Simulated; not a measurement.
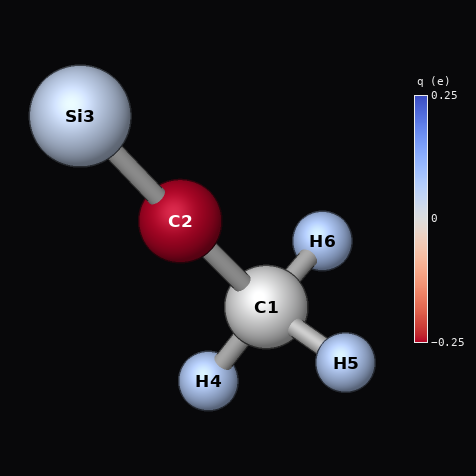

Atoms are coloured by their Mulliken charges. State: neutral, doublet. The computed structure is the end point of a PBE-D4/def2-SVP optimisation. No frequency run is at hand to confirm it as a minimum. Level of theory: UKS PBE-D4/def2-SVP.

Give the Mulliken charges atom by atom.

```
atom  value (e)
  C1       0.00
  C2      −0.25
 Si3       0.04
  H4       0.07
  H5       0.07
  H6       0.07
```

Mulliken values depend strongly on the basis set and can even reverse the polarity of a bond.

Timing: the run behind this (6 atoms in its input) took 27 s of wall time on 2 threads of Arm Neoverse V1. The host was shared, and the program was a development build.
